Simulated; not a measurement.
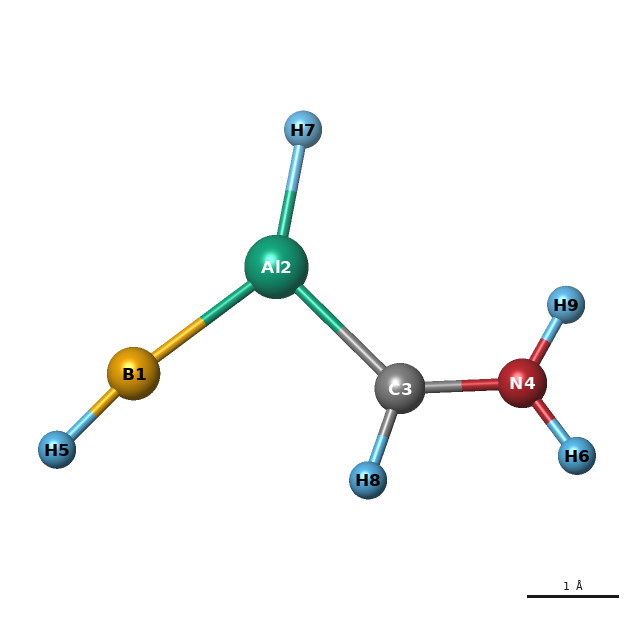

The view is orthographic, and the bar gives the scale. The computed structure is the end point of a PBE-D4/def2-SVP optimisation. No frequency run is at hand to confirm it as a minimum.

Give an XYZ file in the frame of the picture: x to the right, y up, z towards the viewer, origin at the mean of the atomic positions.

```xyz
9
CH5AlBN
B   -2.45  -0.16   0.08
Al  -0.88   1.02  -0.27
C    0.49  -0.32   0.08
N    1.83  -0.27   0.04
H   -3.29  -1.00   0.33
H    2.43  -1.06   0.26
H   -0.58   2.53  -0.70
H    0.13  -1.33   0.37
H    2.31   0.60  -0.21
```

Run time: the calculation behind this (9 atoms in its input) took 9.5 s on 2 threads of AMD EPYC 9R45. The host was shared with other jobs. The program was a development build.
